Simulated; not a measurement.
A series of calculations on C3H7FSSi

## 1. Relaxation

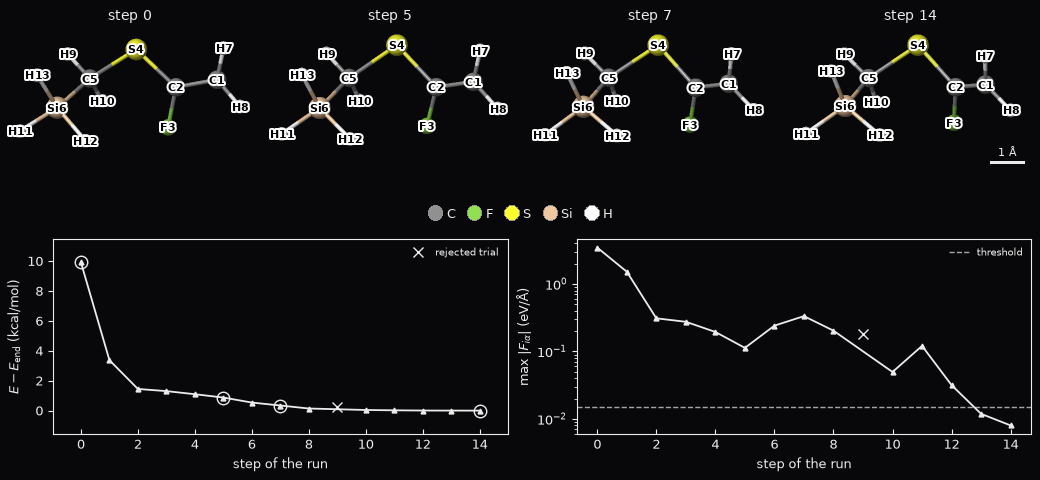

Frames of a relaxation of C3H7FSSi, marked on the history of the run. Style: ball-and-stick. Shown from a free direction.

The run was meant to prepare an end point of a later path (torsion) calculation, from a guessed geometry; whether the relaxed structure still is that end point isn't judged here.

All numbers below come from an electronic-structure code, RKS PBE0-D4/cc-pVDZ.

Input
```yaml
crystal:
  periodic: [false, false, false]
  atoms:
    - { symbol: C, position_ang: [0.9197, -2.6855, -0.3565] }
    - { symbol: C, position_ang: [0.7008, -1.392, 0.062] }
    - { symbol: F, position_ang: [1.7133, -0.5341, -0.0476] }
    - { symbol: S, position_ang: [-0.7163, -0.8406, 0.7326] }
    - { symbol: C, position_ang: [-0.4597, 0.9097, 0.9786] }
    - { symbol: Si, position_ang: [-0.8025, 1.8993, -0.5456] }
    - { symbol: H, position_ang: [0.1052, -3.3761, -0.3149] }
    - { symbol: H, position_ang: [1.8628, -2.9293, -0.7912] }
    - { symbol: H, position_ang: [-1.1275, 1.2745, 1.8346] }
    - { symbol: H, position_ang: [0.5619, 1.0692, 1.3828] }
    - { symbol: H, position_ang: [-0.5639, 3.3292, -0.2793] }
    - { symbol: H, position_ang: [0.0949, 1.4695, -1.6511] }
    - { symbol: H, position_ang: [-2.2683, 1.7714, -0.9896] }
basis:
  gaussian: { orbitals: cc-pVDZ }
hamiltonian:
  xc: pbe0
  dispersion: d4
relax:
  f_tol: 0.015
  max_steps: 40
```

Launched with:
```bash
dft run input.yaml --threads 2 --pin off --max-ram 3072MiB --backend cpu --events-out ev --progress --plain --runs-dir out
```

> What happens along the run?

H7 moves most after the best rigid fit: 0.77 Å. By element the largest moves are H 0.77 Å, F 0.56 Å, S 0.52 Å, C 0.44 Å, Si 0.27 Å. Near-neighbour distances that change, for instance: C2–S4 1.662 → 1.758 Å, C5–Si6 1.849 → 1.900 Å, C1–C2 1.377 → 1.331 Å, C5–H9 1.145 → 1.101 Å. Among the angles between lasting bonds that change: H9–C5–H10 102.6° → 107.4°, S4–C5–H9 109.3° → 104.6°, C2–S4–C5 105.0° → 100.4°. Among other motions, groups turn about C2–S4 by about 35°. The energy falls by 9.91 kcal/mol in 13 accepted moves (14 points after the start). The largest force component goes from 3.5 to 0.008 eV/Å. The line search rejected the trial step at point 9 of the run, counted from 0. From step 0 to 5: S4 moves most (0.27 Å), energy −9.04 kcal/mol. From step 5 to 7: H7 moves most (0.36 Å), energy −0.53 kcal/mol. From step 7 to 14: H7 moves most (0.22 Å), energy −0.34 kcal/mol.

```csv
step,"E − E(0), kcal/mol","largest force component, eV/Å",note
0,0.00,3.4534,
1,-6.54,1.5172,
2,-8.46,0.3095,
3,-8.61,0.2752,
4,-8.81,0.1944,
5,-9.04,0.1129,
6,-9.37,0.2411,
7,-9.57,0.3337,
8,-9.77,0.2032,
9,-9.70,0.1789,rejected
10,-9.87,0.0496,
11,-9.89,0.1208,
12,-9.90,0.0317,
13,-9.91,0.0119,
14,-9.91,0.0080,
```

## 2. Relaxation

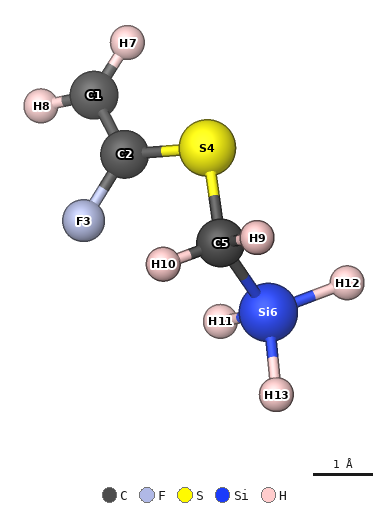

This is the input geometry for a relaxation of C3H7FSSi. A ball-and-stick model, seen from a free direction.

The run was meant to prepare an end point of a later path (torsion) calculation, from a guessed geometry; whether the relaxed structure still is that end point isn't judged here.

Method: RKS PBE0-D4/cc-pVDZ.

Input file:
```yaml
crystal:
  periodic: [false, false, false]
  atoms:
    - { symbol: C, position_ang: [0.9197, -2.6855, -0.3565] }
    - { symbol: C, position_ang: [0.7008, -1.392, 0.062] }
    - { symbol: F, position_ang: [1.7133, -0.5341, -0.0476] }
    - { symbol: S, position_ang: [-0.7163, -0.8406, 0.7326] }
    - { symbol: C, position_ang: [-0.4597, 0.9097, 0.9786] }
    - { symbol: Si, position_ang: [-0.8025, 1.8993, -0.5456] }
    - { symbol: H, position_ang: [0.1052, -3.3761, -0.3149] }
    - { symbol: H, position_ang: [1.8628, -2.9293, -0.7912] }
    - { symbol: H, position_ang: [-1.1275, 1.2745, 1.8346] }
    - { symbol: H, position_ang: [0.5619, 1.0692, 1.3828] }
    - { symbol: H, position_ang: [0.0828, 1.45929, -1.6388] }
    - { symbol: H, position_ang: [-2.21343, 1.70941, -0.97618] }
    - { symbol: H, position_ang: [-0.52492, 3.39511, -0.32749] }
basis:
  gaussian: { orbitals: cc-pVDZ }
hamiltonian:
  xc: pbe0
  dispersion: d4
relax:
  f_tol: 0.015
  max_steps: 40
output:
  orbitals: {}
```

Run as
```bash
dft run input.yaml --threads 2 --pin off --max-ram 3072MiB --backend cpu --events-out ev --progress --plain --runs-dir out
```

Question: Predict the outcome.

Answer: The largest move after the best rigid fit is that of H7, 0.75 Å. Largest moves by element: H 0.75 Å, F 0.55 Å, S 0.51 Å, C 0.43 Å, Si 0.27 Å. Among the contacts that change: C2–S4 1.662 → 1.758 Å, C5–Si6 1.849 → 1.900 Å, C1–C2 1.377 → 1.331 Å, C5–H9 1.145 → 1.101 Å. Bond angles that change, for instance: H9–C5–H10 102.6° → 107.4°, S4–C5–H9 109.3° → 104.6°, C2–S4–C5 105.0° → 100.4°. Among other motions, groups turn about C2–S4 by about 35°. Over 11 accepted moves (12 points after the start) the energy falls by 40.8 kJ/mol. Largest force component: 3.4 eV/Å at the start, 0.012 eV/Å at the end. The line search rejected the trial step at point 8 of the run, counted from 0.

The structure at the end:

```xyz
13

C     0.7688   -2.3704   -0.6104
C     0.7790   -1.3449    0.2374
F     1.9036   -0.6412    0.4571
S    -0.5826   -0.8421    1.2299
C    -0.4191    0.9744    1.1208
Si   -0.7545    1.6482   -0.6236
H    -0.1628   -2.8915   -0.8213
H     1.6966   -2.6980   -1.0806
H    -1.1695    1.3640    1.8263
H     0.5716    1.2684    1.4982
H     0.1834    1.0155   -1.6023
H    -2.1684    1.3421   -1.0085
H    -0.5440    3.1343   -0.6306
```

After the run, drawn alike:

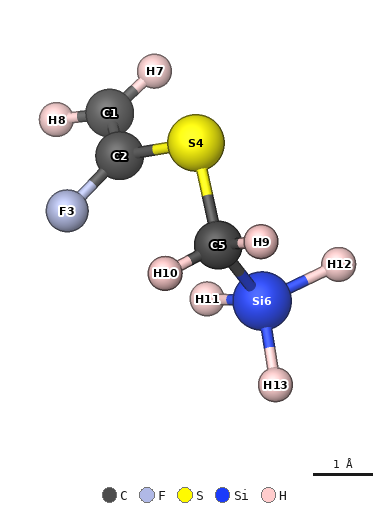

## 3. Path

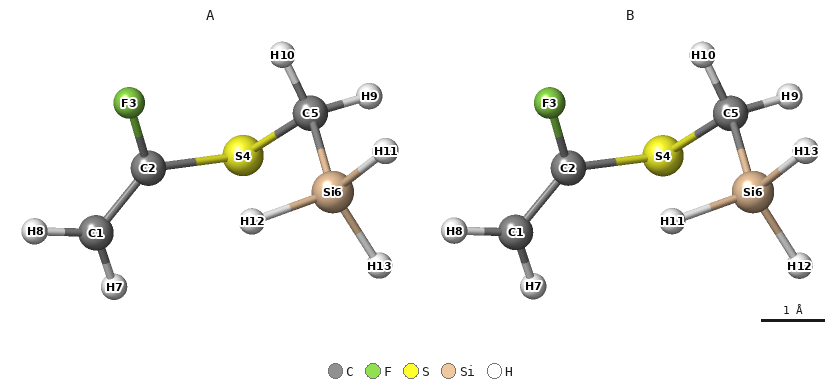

The two relaxed end points of a path for C₃H₇FSSi. A ball-and-stick model, seen at a tilt.

These are results of RKS PBE0-D4/cc-pVDZ, not measurements.

Input file:
```yaml
crystal:
  periodic: [false, false, false]
  atoms:
    - { symbol: C, position_ang: [0.768203, -2.361844, -0.613822] }
    - { symbol: C, position_ang: [0.775086, -1.343314, 0.242309] }
    - { symbol: F, position_ang: [1.899805, -0.644414, 0.476872] }
    - { symbol: S, position_ang: [-0.592035, -0.845388, 1.229558] }
    - { symbol: C, position_ang: [-0.43174, 0.971844, 1.123292] }
    - { symbol: Si, position_ang: [-0.760528, 1.646771, -0.6218] }
    - { symbol: H, position_ang: [-0.162609, -2.880171, -0.835277] }
    - { symbol: H, position_ang: [1.698405, -2.687236, -1.080797] }
    - { symbol: H, position_ang: [-1.186254, 1.358961, 1.825748] }
    - { symbol: H, position_ang: [0.556637, 1.267073, 1.505726] }
    - { symbol: H, position_ang: [-0.556336, 3.133835, -0.627968] }
    - { symbol: H, position_ang: [0.182939, 1.015779, -1.596222] }
    - { symbol: H, position_ang: [-2.171173, 1.333303, -1.01282] }
basis:
  gaussian: { orbitals: cc-pVDZ }
hamiltonian:
  xc: pbe0
  dispersion: d4
neb:
  order_check: false
  images: 7
  f_tol: 0.05
  max_iterations: 54
  initial_path: idpp
  final_atoms:
    - { symbol: C, position_ang: [1.02377023, -2.2639842, -0.62843158] }
    - { symbol: C, position_ang: [0.8673535, -1.28214464, 0.25584251] }
    - { symbol: F, position_ang: [1.90024957, -0.49468902, 0.60384384] }
    - { symbol: S, position_ang: [-0.61526701, -0.94614253, 1.13948459] }
    - { symbol: C, position_ang: [-0.60796363, 0.88079899, 1.11625691] }
    - { symbol: Si, position_ang: [-0.85000524, 1.60363429, -0.62389759] }
    - { symbol: H, position_ang: [0.16497961, -2.85345151, -0.94306602] }
    - { symbol: H, position_ang: [2.01467149, -2.48756903, -1.02492359] }
    - { symbol: H, position_ang: [-1.4490642, 1.17049829, 1.76527535] }
    - { symbol: H, position_ang: [0.3155221, 1.24158274, 1.59307157] }
    - { symbol: H, position_ang: [0.22281141, 1.10109043, -1.53732479] }
    - { symbol: H, position_ang: [-2.19162532, 1.19446159, -1.14714975] }
    - { symbol: H, position_ang: [-0.77503251, 3.10111362, -0.55418246] }
```

Run as
```bash
dft run input.yaml --threads 2 --pin off --max-ram 3072MiB --backend cpu --events-out ev --progress --plain --runs-dir out
```

**Predict the minimum-energy path and its barrier.**

The barrier is about 0.068 eV in both directions, with image 4 at the top; the ends have the same energy. The motion is a rotation about the C5–Si6 bond by about 120°. No bond forms or breaks between the ends. Bond angles that change up to the highest image, for instance: S4–C5–Si6 113.1° → 116.2°. The band is converged.

Energies of the converged images:

| image | path (Å) | E (eV) |
| --- | --- | --- |
| 0 | 0.00 | 0.000 |
| 1 | 0.64 | 0.013 |
| 2 | 1.29 | 0.040 |
| 3 | 1.93 | 0.062 |
| 4 | 2.58 | 0.068 |
| 5 | 3.26 | 0.060 |
| 6 | 3.93 | 0.030 |
| 7 | 4.61 | 0.007 |
| 8 | 5.29 | 0.000 |

The geometry at the top of the path:

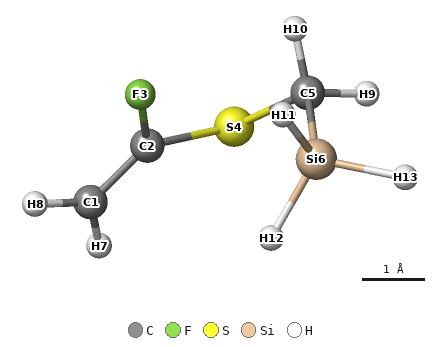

The run took 13 min on 2 threads of Arm Neoverse N1 (shared host), peak memory 0.35 GiB.
